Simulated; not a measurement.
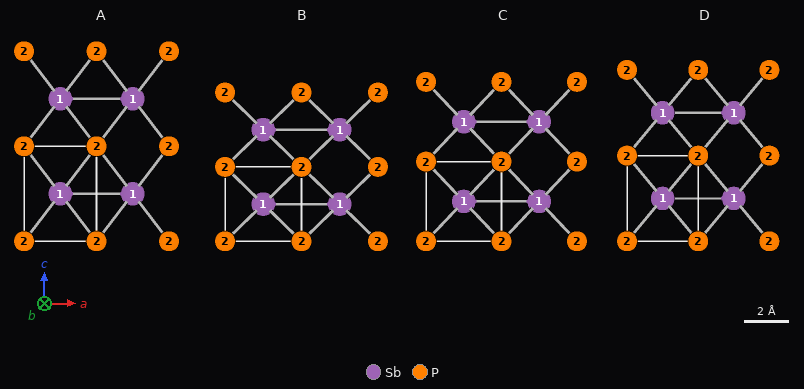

4 geometries from one relaxation of solid SbP (built on the CuAu (L1_0)_123 type) (coarse preliminary run), in shuffled order. Style: ball-and-stick. Shown: the cell of the calculation, repeated 2 × 1 × 2 with one cell outlined, along the b axis.

Case: CuAu (L1_0) type (P4/mmm, No. 123).

Level of theory: DFT r2SCAN, scalar-relativistic, plane waves, PAW. Set-up: plane-wave cutoff 500 eV; k-point mesh 6 × 6 × 4; occupations gaussian; smearing width 0.1 eV; no spin polarisation; cell and atoms relaxed; force threshold 0.04 eV/Å; at most 70 steps.

Q: Put them in the order of the run, from the start to the converged end.

A: A, D, C, B. They are steps 0, 2, 4, 9, at +233 meV per atom, +84.3 meV per atom, +21.9 meV per atom relative to the last. No atom moves by more than 0.005 Å relative to the cell. The volume changes by −12.9 %, with a = b 3.302 → 3.483 Å (+5.5 %), c 4.328 → 3.390 Å (−21.7 %). Some distances before and after: Sb1–P2 3.184 → 2.990 Å, Sb1–Sb1 3.302 → 3.483 Å. The space group, which depends on the tolerance, stays P4/mmm (No. 123). Over 8 accepted moves (9 points after the start) the energy falls by 233 meV per atom. All forces vanish by symmetry, so only the cell relaxes. The pressure goes from −8.35 to −0.01 GPa. At 1 point the geometry stayed and the basis and grid were re-selected for the new cell (energy shift of less than 0.05 meV per atom at most each time). Cost: 13 s on 1 thread of AMD EPYC 9B45 (Zen 5), on a shared host, peak memory 0.46 GiB.
